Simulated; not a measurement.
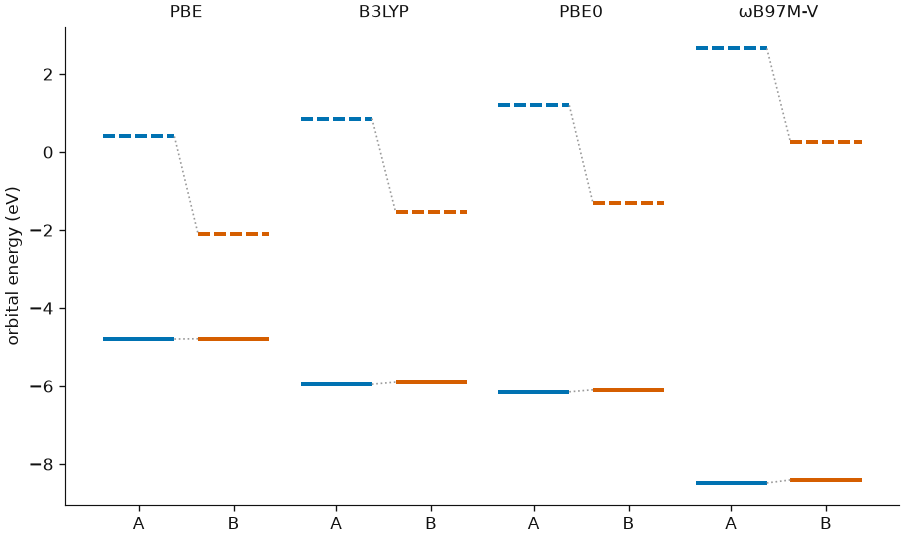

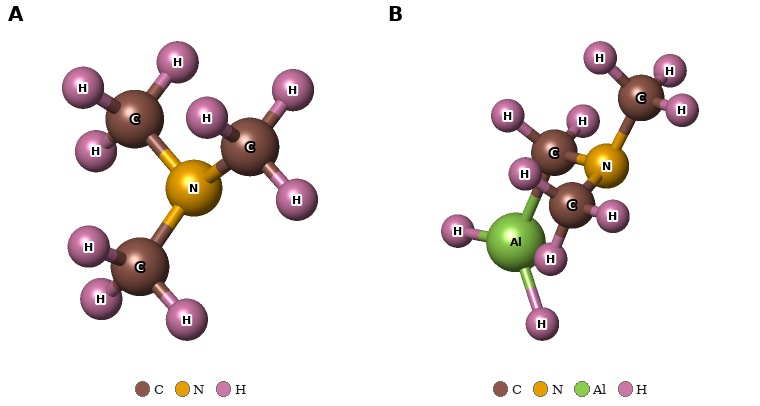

One change: A, C₃H₉N (SMILES CN(C)C), becomes B, C₃H₁₀AlN (SMILES CN(C)[CH2][AlH2]). H on C is replaced by AlH₂. HOMO (solid) and LUMO (dashed) computed in def2-TZVPP at PBE0-D4/def2-TZVP geometries, both minima by their frequencies, gas phase. Empty levels above zero depend strongly on the basis.

### What does the change do to HOMO and LUMO?

PBE: the HOMO hardly moves, the LUMO falls by 2.50 eV, and the separation goes from 5.20 to 2.69 eV. B3LYP: the HOMO rises by 0.05 eV, the LUMO falls by 2.39 eV, and the separation goes from 6.81 to 4.37 eV. PBE0: the HOMO rises by 0.05 eV, the LUMO falls by 2.51 eV, and the separation goes from 7.35 to 4.79 eV. ωB97M-V: the HOMO rises by 0.08 eV, the LUMO falls by 2.40 eV, and the separation goes from 11.14 to 8.66 eV.

### Do the functionals agree on the effect?

They agree on the direction for both levels; the HOMO shift lies between 0.01 and 0.08 eV and the LUMO shift between −2.51 and −2.39 eV, while the separations themselves differ by up to 6.0 eV between functionals.

Note: one conformer of each flexible molecule.
